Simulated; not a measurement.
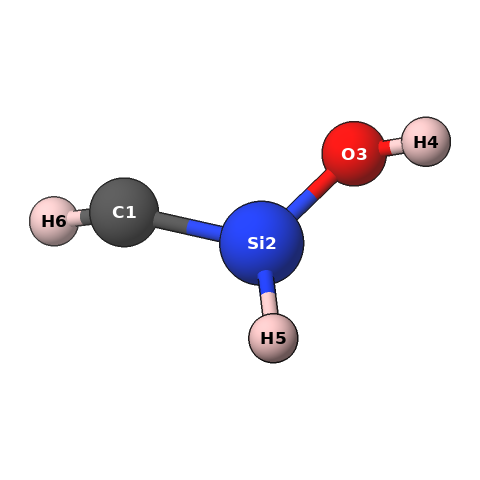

Numbered structure. State: charge +1, singlet. The geometry was computed by an optimisation with PBE0-D4/def2-TZVP. No frequency run is at hand to confirm it as a minimum.

How are the neighbours of atom 3 arranged?

O3 has 2 neighbours (Si2 at 1.57, H4 at 0.96 Å); the arrangement is bent.

How are the neighbours of atom 2 arranged?

Si2 has 3 neighbours (C1 at 1.75, O3 at 1.57, H5 at 1.47 Å); the arrangement is trigonal planar.

What is the geometry at C1?

C1 has 2 neighbours (Si2 at 1.75, H6 at 1.09 Å); the arrangement is bent.

The PBE0-D4/def2-TZVP run behind this (6 atoms in its input) took 16 s on 2 threads of Arm Neoverse V2. The host was shared with other jobs. The program was a development build.
